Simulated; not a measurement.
## Ba8Hf8ZnO24 (charge +1): single-point calculation (part 1 of 2)

System: Ba8Hf8ZnO24 (defect cell, 41 atoms in the cell, total charge +1).
Method: DFT, HSE06, PAW, plane waves (unnamed code).

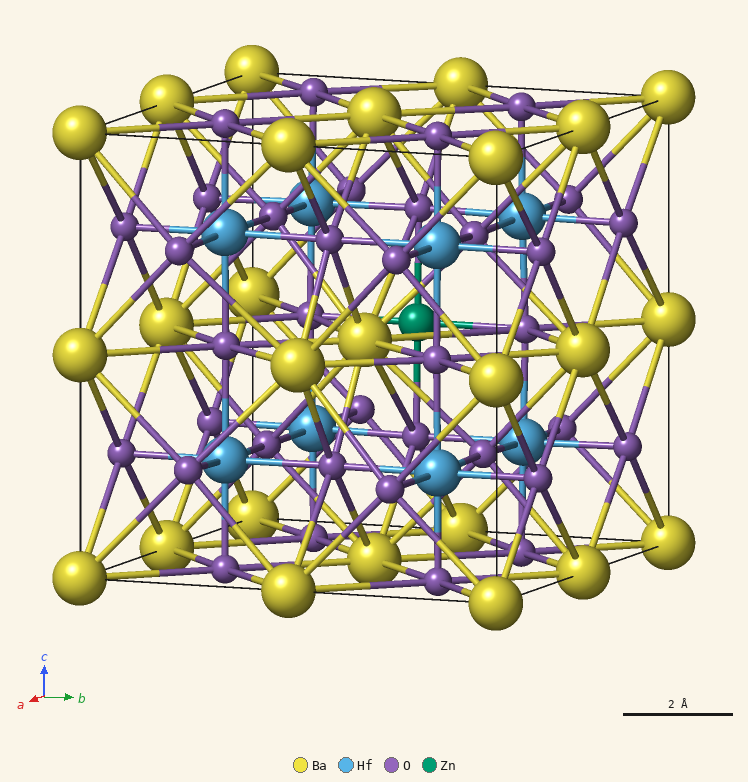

**Figure 1.** The structure as given in the input (ball-and-stick view of the cell of the calculation, seen slightly off an axis).

Results in brief:

```csv
quantity,value
outcome,converged
electrons treated,443
free energy,−190424.9882 eV
Fermi energy,15.811 eV
net moment of the cell,1.00 μB
largest force (length of the vector),0.094 eV/Å
hardware,"8 threads of Intel Xeon, 16 GiB of memory available, shared host"
wall time,4.7 min (CPU time 34 min)
peak memory,3.6 GiB
```

The program warns: the gap may close elsewhere in the zone; the state was not tested for a lower one. Spin–orbit coupling is left out, which matters for Hf. The k-point mesh is coarse for a cell of this size, so the results may not be converged.

Input:
```yaml
crystal:
  lattice:
    - [8.315187, 0.000000, 0.000000]
    - [0.000000, 8.315187, 0.000000]
    - [0.000000, 0.000000, 8.315187]
  atoms:
    - { symbol: Ba, position: [0.002332, 0.999012, 0.000194] }
    - { symbol: Ba, position: [0.999508, 0.998637, 0.500887] }
    - { symbol: Ba, position: [0.999287, 0.499595, 0.000108] }
    - { symbol: Ba, position: [0.941314, 0.497672, 0.498012], spin: 0.143 }
    - { symbol: Ba, position: [0.498020, 0.000066, 0.001170] }
    - { symbol: Ba, position: [0.500803, 0.000255, 0.500662] }
    - { symbol: Ba, position: [0.501034, 0.499342, 0.001356] }
    - { symbol: Ba, position: [0.560692, 0.500873, 0.503342], spin: 0.143 }
    - { symbol: Hf, position: [0.249823, 0.247264, 0.248399] }
    - { symbol: Hf, position: [0.250187, 0.245355, 0.754983] }
    - { symbol: Hf, position: [0.250108, 0.753867, 0.246383] }
    - { symbol: Hf, position: [0.250559, 0.751794, 0.753014] }
    - { symbol: Hf, position: [0.750426, 0.244322, 0.245693] }
    - { symbol: Hf, position: [0.750310, 0.243760, 0.756270] }
    - { symbol: Hf, position: [0.750109, 0.755021, 0.245206] }
    - { symbol: Hf, position: [0.750027, 0.754523, 0.755733] }
    - { symbol: O, position: [0.245665, 0.247997, 0.002257] }
    - { symbol: O, position: [0.258575, 0.245409, 0.502754], spin: 0.143 }
    - { symbol: O, position: [0.255658, 0.751357, 0.999132] }
    - { symbol: O, position: [0.240509, 0.754690, 0.498545], spin: 0.143 }
    - { symbol: O, position: [0.757391, 0.246948, 0.001538] }
    - { symbol: O, position: [0.747571, 0.244925, 0.501770] }
    - { symbol: O, position: [0.742413, 0.752024, 0.999899] }
    - { symbol: O, position: [0.753920, 0.753881, 0.499692] }
    - { symbol: O, position: [0.000766, 0.259135, 0.257359] }
    - { symbol: O, position: [0.999772, 0.237053, 0.747836] }
    - { symbol: O, position: [0.999841, 0.743679, 0.241440] }
    - { symbol: O, position: [0.998813, 0.758623, 0.756762] }
    - { symbol: O, position: [0.501683, 0.241447, 0.245430] }
    - { symbol: O, position: [0.500602, 0.256424, 0.759089] }
    - { symbol: O, position: [0.500621, 0.761112, 0.254318] }
    - { symbol: O, position: [0.499692, 0.739067, 0.743313] }
    - { symbol: O, position: [0.242745, 0.001198, 0.248880] }
    - { symbol: O, position: [0.258641, 0.998031, 0.752398] }
    - { symbol: O, position: [0.261911, 0.501753, 0.246671], spin: 0.143 }
    - { symbol: O, position: [0.236794, 0.497443, 0.755247], spin: 0.143 }
    - { symbol: O, position: [0.760625, 0.000299, 0.248106] }
    - { symbol: O, position: [0.738945, 0.998629, 0.753311] }
    - { symbol: O, position: [0.745385, 0.500544, 0.246219] }
    - { symbol: O, position: [0.756153, 0.498434, 0.755090] }
    - { symbol: Zn, position: [0.251196, 0.500146, 0.500769], spin: 0.143 }
  symmetry: { detect: false }
kpoints:
  mp_grid: { grid: [1, 1, 1], shift: [0.25, 0.25, 0.25] }
hamiltonian:
  xc: hse06
total_charge: 1
magnetization:
  spin_polarized: true
scf:
  occupations: { method: fermi_dirac, width: 0.01 }
output:
  forces: true
  eigenvalues: true
  populations: true
  charged_corrections: { epsilon: 35 }
  eigenstates: { kpoints: [[0.25, 0.25, 0.25]], e_range: [-6.0, 6.0], localisation: true }
```

Launched with:
```bash
dft run in.yaml --threads 8 --pin off --max-ram 15200MiB --runs-dir r --events-out ev --progress --plain
```

The program's output:
```
Pseudopotentials: kind: paw
Functional definition: HSE06
  parameter a = 0.25
  parameter omega = 0.11/bohr
  exchange = pbe_x - a*pbe_x_sr(omega) + a*exact_x_sr(omega)
  correlation = pbe_c
Crystal: 41 atoms, lattice volume = 574.931 Å³
Basis set: ecut = 420 eV, 11123 PW (Γ), exchange–correlation on 120×120×120 points (8 copies of the dense FFT grid, shifted against one another)
Bands: 267, of which v1, the nominal top of the filled ones, is band 222 counted from 1 (221 counted from 0)
Symmetry: 1 space group operations
k-points: 1
Non-local potential: Ba, projectors of the file, l = 0: 3, l = 1: 2, l = 2: 2, l = 3: 2
Non-local potential: Hf, projectors of the file, l = 0: 3, l = 1: 2, l = 2: 2, l = 3: 3
Non-local potential: O, projectors of the file, l = 0: 2, l = 1: 2, l = 2: 1
Non-local potential: Zn, projectors of the file, l = 0: 2, l = 1: 2, l = 2: 3, l = 3: 1
PAW form: soft (Blöchl's): semilocal exchange-correlation on the pseudo side does not see the compensation charge
PAW frozen core: Ba, regenerated for the run's functional, and the local potential with it (the file was generated under x = pbe(κ = 0.804, μ = 0.2195149727645171), c = pbe(β = 0.06672455060314922))
PAW frozen core: Hf, regenerated for the run's functional, and the local potential with it (the file was generated under x = pbe(κ = 0.804, μ = 0.2195149727645171), c = pbe(β = 0.06672455060314922))
PAW frozen core: O, regenerated for the run's functional, and the local potential with it (the file was generated under x = pbe(κ = 0.804, μ = 0.2195149727645171), c = pbe(β = 0.06672455060314922))
PAW frozen core: Zn, regenerated for the run's functional, and the local potential with it (the file was generated under x = pbe(κ = 0.804, μ = 0.2195149727645171), c = pbe(β = 0.06672455060314922))
PAW one-centre angular grid: Ba, 194 points (default); XC on 64 Gauss nodes
PAW one-centre angular grid: Hf, 590 points (default); XC on 64 Gauss nodes
PAW one-centre angular grid: O, 110 points (default); XC on 96 Gauss nodes
PAW one-centre angular grid: Zn, 590 points (default); XC on 64 Gauss nodes
Initial density: superposition of atomic densities (chi_scale 0.1, normalization cell, long waves kept (reshape's long-wave potential 0.08 eV rms))
Starting moments: Σ|m| = 1.001 μB on 7 of 41 sites
Initial wavefunctions: pseudopotential atomic-orbital guess
Functional: x = pbe(κ = 0.804, μ = 0.2195149727645171), c = pbe(β = 0.06672455060314922), warm-up for x = pbe(κ = 0.804, μ = 0.2195149727645171) + 0.25 (exact − pbe) at short range (hse, ω = 0.20786987370883472 Å⁻¹), c = pbe(β = 0.06672455060314922); HSE06 as pw.x's `hse` composes it (authors' and Libxc's form: `xc: wpbeh`)
iter 1 solved again at ethr=8.45e-3 eV; its pass at ethr=1.00e-1 eV (dr2=3.74e1 eV) is discarded
SCF iter   1: F=—  HF=-190395.356785 eV  |F-HF|=—  |Δ(HF+E_count)|=         —  Δρ=4.24e-2 (↑4.24e-2 ↓4.07e-2)  dr2=3.87e1  dr2_m=8.08e-2  M=0.818 μB ∫|m|=0.932 μB  β_m=0.30  ethr=8.45e-3  ⟨swp⟩=16.0  Hψ=3226  notcnv=0
preconditioner: auto → none  [insulator: Δε(μ)=0.046 eV  Ē_g=14.973 eV  σ=0.010 eV  W_gap=0.82  n_scr=170 (ndim 8)  ℏωp=30.1 eV  f_vac=0.000  D(μ)=16.56/eV (n_scr^D=122)]
SCF iter   2: F=—  HF=-190386.395971 eV  |F-HF|=—  |Δ(HF+E_count)|=    8.96e0  Δρ=1.86e-2 (↑1.76e-2 ↓1.86e-2)  dr2=5.88e0  dr2_m=4.59e-2  M=0.994 μB ∫|m|=1.034 μB  β_m=0.30  ethr=8.45e-3  ⟨swp⟩=5.0  Hψ=1430  notcnv=0
SCF iter   3: F=—  HF=-190385.898787 eV  |F-HF|=—  |Δ(HF+E_count)|=   4.97e-1  Δρ=1.15e-2 (↑1.13e-2 ↓1.15e-2)  dr2=1.79e0  dr2_m=2.40e-2  M=1.000 μB ∫|m|=1.039 μB  β_m=0.30  ethr=1.33e-3  ⟨swp⟩=7.0  Hψ=1341  notcnv=0
SCF iter   4: F=—  HF=-190386.108607 eV  |F-HF|=—  |Δ(HF+E_count)|=   2.10e-1  Δρ=5.07e-3 (↑5.00e-3 ↓5.07e-3)  dr2=2.16e-1  dr2_m=1.46e-2  M=1.000 μB ∫|m|=1.041 μB  β_m=0.30  ethr=4.05e-4  ⟨swp⟩=18.0  Hψ=1487  notcnv=1
SCF iter   5: F=—  HF=-190386.257272 eV  |F-HF|=—  |Δ(HF+E_count)|=   1.49e-1  Δρ=2.74e-3 (↑2.74e-3 ↓2.57e-3)  dr2=5.13e-2  dr2_m=8.42e-3  M=1.000 μB ∫|m|=1.041 μB  β_m=0.30  ethr=4.87e-5  ⟨swp⟩=20.0  Hψ=1655  notcnv=2  defer=3
iter 6 solved again at ethr=1.05e-6 eV; its pass at ethr=1.16e-5 eV (dr2=4.67e-3 eV) is discarded
SCF iter   6: F=—  HF=-190386.307629 eV  |F-HF|=—  |Δ(HF+E_count)|=   5.04e-2  Δρ=1.13e-3 (↑1.11e-3 ↓1.13e-3)  dr2=4.94e-3  dr2_m=4.89e-3  M=1.000 μB ∫|m|=1.042 μB  β_m=0.30  ethr=1.05e-6  ⟨swp⟩=10.0  Hψ=2891  notcnv=0  defer=27
SCF iter   7: F=—  HF=-190386.310237 eV  |F-HF|=—  |Δ(HF+E_count)|=   2.61e-3  Δρ=7.74e-4 (↑7.74e-4 ↓7.48e-4)  dr2=5.19e-4  dr2_m=2.83e-3  M=1.000 μB ∫|m|=1.043 μB  β_m=0.30  ethr=1.05e-6  ⟨swp⟩=7.5  Hψ=1625  notcnv=0  defer=7
Mixer restart at iter 7: flushing history
spin-set hold released at iteration 7 (site moments contracting): the magnetisation degrees of freedom join the quasi-Newton model from the next iteration; the mixer history was flushed
SCF iter   8: F=—  HF=-190386.311919 eV  |F-HF|=—  |Δ(HF+E_count)|=   1.68e-3  Δρ=5.81e-4 (↑5.72e-4 ↓5.81e-4)  dr2=1.93e-4  dr2_m=1.65e-3  M=1.000 μB ∫|m|=1.045 μB  β_m=0.65  ethr=1.17e-7  ⟨swp⟩=6.5  Hψ=1282  notcnv=0  defer=9
SCF iter   9: F=—  HF=-190386.314894 eV  |F-HF|=—  |Δ(HF+E_count)|=   2.97e-3  Δρ=3.43e-4 (↑3.43e-4 ↓2.34e-4)  dr2=3.04e-3  dr2_m=5.72e-5  M=1.000 μB ∫|m|=1.049 μB  β_m=0.47  ethr=4.35e-8  ⟨swp⟩=6.5  Hψ=1961  notcnv=0  defer=5
SCF iter  10: F=—  HF=-190386.314279 eV  |F-HF|=—  |Δ(HF+E_count)|=   6.15e-4  Δρ=6.52e-5 (↑4.32e-5 ↓6.52e-5)  dr2=2.37e-5  dr2_m=9.95e-6  M=1.000 μB ∫|m|=1.050 μB  β_m=0.59  ethr=4.35e-8  ⟨swp⟩=7.0  Hψ=1772  notcnv=0  defer=3
SCF iter  11: F=—  HF=-190386.314287 eV  |F-HF|=—  |Δ(HF+E_count)|=   7.73e-6  Δρ=3.80e-5 (↑3.80e-5 ↓2.70e-5)  dr2=2.26e-5  dr2_m=2.04e-6  M=1.000 μB ∫|m|=1.050 μB  β_m=0.54  ethr=5.35e-9  ⟨swp⟩=4.0  Hψ=1387  notcnv=0
SCF iter  12: F=-190386.314280 eV  HF=-190386.314283 eV  |F-HF|=3.54e-6  |Δ(HF+E_count)|=   3.54e-6  Δρ=1.42e-5 (↑1.42e-5 ↓1.25e-5)  dr2=3.77e-6  dr2_m=4.09e-7  M=1.000 μB ∫|m|=1.050 μB  ethr=5.10e-9  ⟨swp⟩=4.0  Hψ=1199  notcnv=0
SCF 1 stopped early in 12 iterations: F = -190386.314280 eV  dr2 = 3.77e-6
  greatest PAW one-centre occupation: 0.999 electrons in one spin orbital (limit 2), on the Hf atom at site 10 (counted from 0), in its partial waves of l = 0
Initial density: handed on by an earlier stage of this run
Starting moments: Σ|m| = 1.001 μB on 7 of 41 sites; this step starts from the density that it was given
Initial wavefunctions: those handed on with the density
Functional: x = pbe(κ = 0.804, μ = 0.2195149727645171) + 0.25 (exact − pbe) at short range (hse, ω = 0.20786987370883472 Å⁻¹), c = pbe(β = 0.06672455060314922); HSE06 as pw.x's `hse` composes it (authors' and Libxc's form: `xc: wpbeh`)
Exchange kernel: α = 0.2500, screened, ω = 0.2079 Å⁻¹, Wigner–Seitz truncation, v(0) = 802.8315 eV·Å³, q-mesh 1×1×1, nearest image of the exchange supercell L = 8.32 Å, pair-density grid 45×45×45, without the augmentation charges, whose exchange is taken in its separable form (sized by the pseudopotential files, 60×60×60 at the most), smooth part of the exchange summed in real space on grids 40×48
Frozen-core exchange: fock
SCF iter   1: F=—  HF=-190425.364503 eV  |F-HF|=—  |Δ(HF+E_count)|=         —  Δρ=5.39e-3 (↑5.29e-3 ↓5.39e-3)  dr2=6.62e-1  dr2_m=5.84e-4  M=1.000 μB ∫|m|=1.073 μB  β_m=0.30  ethr=8.51e-9  ⟨swp⟩=19.5  Hψ=4431  notcnv=0
preconditioner: auto → none  [insulator: Δε(μ)=1.121 eV  Ē_g=16.811 eV  σ=0.010 eV  W_gap=1.00  n_scr=170 (ndim 8)  ℏωp=29.5 eV  f_vac=0.009  D(μ)=0.00/eV (n_scr^D=0)]
SCF iter   2: F=—  HF=-190425.138114 eV  |F-HF|=—  |Δ(HF+E_count)|=   2.26e-1  Δρ=3.55e-3 (↑3.51e-3 ↓3.55e-3)  dr2=2.45e-1  dr2_m=4.50e-4  M=1.000 μB ∫|m|=1.074 μB  β_m=0.45  ethr=8.51e-9  ⟨swp⟩=8.5  Hψ=2871  notcnv=0  defer=2
SCF iter   3: F=—  HF=-190425.033523 eV  |F-HF|=—  |Δ(HF+E_count)|=   1.05e-1  Δρ=2.45e-3 (↑2.45e-3 ↓2.45e-3)  dr2=7.82e-2  dr2_m=9.08e-5  M=1.000 μB ∫|m|=1.075 μB  β_m=0.52  ethr=8.51e-9  ⟨swp⟩=8.0  Hψ=3149  notcnv=0
SCF iter   4: F=—  HF=-190425.001964 eV  |F-HF|=—  |Δ(HF+E_count)|=   3.16e-2  Δρ=7.00e-4 (↑6.87e-4 ↓7.00e-4)  dr2=1.18e-2  dr2_m=3.09e-5  M=1.000 μB ∫|m|=1.076 μB  β_m=0.48  ethr=8.51e-9  ⟨swp⟩=7.0  Hψ=2715  notcnv=0
  greatest PAW one-centre occupation: 1.003 electrons in one spin orbital (limit 2), on the Hf atom at site 10 (counted from 0), in its partial waves of l = 0
hybrid outer 1: dexx = +2.117e-1 eV, tail = 4.36e-3 eV
SCF iter   1: F=—  HF=-190424.988112 eV  |F-HF|=—  |Δ(HF+E_count)|=         —  Δρ=5.18e-5 (↑5.18e-5 ↓5.15e-5)  dr2=3.64e-5  dr2_m=1.67e-7  M=1.000 μB ∫|m|=1.076 μB  β_m=0.30  ethr=4.92e-6  ⟨swp⟩=7.0  Hψ=1103  notcnv=0
preconditioner: auto → none  [insulator: Δε(μ)=1.185 eV  Ē_g=16.588 eV  σ=0.010 eV  W_gap=1.00  n_scr=170 (ndim 8)  ℏωp=29.5 eV  f_vac=0.011  D(μ)=0.00/eV (n_scr^D=0)]
SCF iter   2: F=—  HF=-190424.988166 eV  |F-HF|=—  |Δ(HF+E_count)|=   5.45e-5  Δρ=3.44e-5 (↑3.44e-5 ↓3.41e-5)  dr2=1.52e-5  dr2_m=1.30e-7  M=1.000 μB ∫|m|=1.076 μB  β_m=0.38  ethr=7.70e-9  ⟨swp⟩=5.0  Hψ=1938  notcnv=0
SCF iter   3: F=—  HF=-190424.988168 eV  |F-HF|=—  |Δ(HF+E_count)|=   1.66e-6  Δρ=1.85e-5 (↑1.85e-5 ↓1.77e-5)  dr2=2.96e-6  dr2_m=5.30e-8  M=1.000 μB ∫|m|=1.076 μB  β_m=0.42  ethr=3.39e-9  ⟨swp⟩=5.5  Hψ=1376  notcnv=0  defer=8
SCF iter   4: F=—  HF=-190424.988167 eV  |F-HF|=—  |Δ(HF+E_count)|=   4.49e-7  Δρ=9.67e-6 (↑9.67e-6 ↓9.20e-6)  dr2=5.38e-7  dr2_m=2.41e-8  M=1.000 μB ∫|m|=1.076 μB  β_m=0.53  ethr=6.31e-10  ⟨swp⟩=4.5  Hψ=1226  notcnv=0  defer=22
SCF iter   5: F=—  HF=-190424.988168 eV  |F-HF|=—  |Δ(HF+E_count)|=   2.79e-7  Δρ=4.81e-6 (↑4.81e-6 ↓4.72e-6)  dr2=4.18e-7  dr2_m=4.18e-9  M=1.000 μB ∫|m|=1.076 μB  β_m=0.50  ethr=1.20e-10  ⟨swp⟩=5.5  Hψ=1487  notcnv=0  defer=17
SCF iter   6: F=—  HF=-190424.988167 eV  |F-HF|=—  |Δ(HF+E_count)|=   1.04e-7  Δρ=2.05e-6 (↑2.02e-6 ↓2.05e-6)  dr2=8.01e-8  dr2_m=1.20e-9  M=1.000 μB ∫|m|=1.076 μB  β_m=0.57  ethr=9.20e-11  ⟨swp⟩=4.0  Hψ=1121  notcnv=0  defer=18
SCF iter   7: F=—  HF=-190424.988167 eV  |F-HF|=—  |Δ(HF+E_count)|=   1.19e-8  Δρ=5.76e-7 (↑5.72e-7 ↓5.76e-7)  dr2=5.69e-9  dr2_m=1.94e-10  M=1.000 μB ∫|m|=1.076 μB  β_m=0.64  ethr=1.76e-11  ⟨swp⟩=5.5  Hψ=1391  notcnv=0  defer=17
SCF iter   8: F=-190424.988167 eV  HF=-190424.988167 eV  |F-HF|=2.91e-10  |Δ(HF+E_count)|=  8.15e-10  Δρ=1.69e-7 (↑1.69e-7 ↓1.64e-7)  dr2=4.46e-10  dr2_m=3.77e-11  M=1.000 μB ∫|m|=1.076 μB  ethr=3.27e-12 (applied; sched 1.26e-12)  ⟨swp⟩=4.5  Hψ=1052  notcnv=0  defer=18
SCF 3 converged in 8 iterations: F = -190424.988167 eV  dr2 = 4.46e-10
  Residual-converged pass: ⟨swp⟩=4.0  Hψ=1495  notcnv=0  max |occ|·‖R‖ = 2.2e-7 eV (tolerance 2.7e-7 eV)  dr2=5.57e-10  dr2_m=4.42e-11  dr2_onsite=1.06e-10  max |Δocc| = 0.0e0
hybrid outer 2: dexx = +2.315e-5 eV, tail = 6.77e-7 eV, Δε = 7.48e-3 eV (about 2.33e-4 eV left of the loop's levels), ΔF = 2.80e-3 eV/Å (tail 1.05e-3)
SCF iter   1: F=—  HF=-190424.988164 eV  |F-HF|=—  |Δ(HF+E_count)|=         —  Δρ=1.02e-6 (↑1.02e-6 ↓9.50e-7)  dr2=2.01e-8  dr2_m=1.63e-10  M=1.000 μB ∫|m|=1.076 μB  β_m=0.30  ethr=7.64e-10  ⟨swp⟩=20.0  Hψ=1461  notcnv=5
preconditioner: auto → none  [insulator: Δε(μ)=1.185 eV  Ē_g=16.590 eV  σ=0.010 eV  W_gap=1.00  n_scr=170 (ndim 8)  ℏωp=29.5 eV  f_vac=0.011  D(μ)=0.00/eV (n_scr^D=0)]
SCF iter   2: F=—  HF=-190424.988164 eV  |F-HF|=—  |Δ(HF+E_count)|=   1.33e-8  Δρ=8.67e-7 (↑8.67e-7 ↓7.89e-7)  dr2=1.23e-8  dr2_m=1.47e-10  M=1.000 μB ∫|m|=1.076 μB  β_m=0.45  ethr=4.23e-12  ⟨swp⟩=6.0  Hψ=1576  notcnv=0  defer=11
SCF iter   3: F=—  HF=-190424.988164 eV  |F-HF|=—  |Δ(HF+E_count)|=  9.31e-10  Δρ=5.98e-7 (↑5.89e-7 ↓5.98e-7)  dr2=5.00e-9  dr2_m=4.00e-11  M=1.000 μB ∫|m|=1.076 μB  β_m=0.41  ethr=3.14e-12 (applied; sched 2.76e-12)  ⟨swp⟩=4.0  Hψ=1218  notcnv=0  defer=16
SCF iter   4: F=—  HF=-190424.988164 eV  |F-HF|=—  |Δ(HF+E_count)|=   1.66e-9  Δρ=2.84e-7 (↑2.82e-7 ↓2.84e-7)  dr2=7.59e-10  dr2_m=2.38e-11  M=1.000 μB ∫|m|=1.076 μB  β_m=0.60  ethr=3.15e-12 (applied; sched 1.06e-12)  ⟨swp⟩=3.0  Hψ=1013  notcnv=0  defer=18
SCF iter   5: F=-190424.988164 eV  HF=-190424.988164 eV  |F-HF|=1.46e-10  |Δ(HF+E_count)|=  5.82e-11  Δρ=1.35e-7 (↑1.35e-7 ↓1.24e-7)  dr2=3.10e-10  dr2_m=3.46e-12  M=1.000 μB ∫|m|=1.076 μB  ethr=3.33e-12 (applied; sched 1.00e-12)  ⟨swp⟩=8.0  Hψ=1026  notcnv=0
SCF 4 converged in 5 iterations: F = -190424.988164 eV  dr2 = 3.10e-10
  Residual-converged pass: ⟨swp⟩=3.0  Hψ=1420  notcnv=0  max |occ|·‖R‖ = 2.1e-7 eV (tolerance 2.7e-7 eV)  dr2=4.50e-10  dr2_m=3.79e-12  dr2_onsite=3.45e-11  max |Δocc| = 0.0e0
```
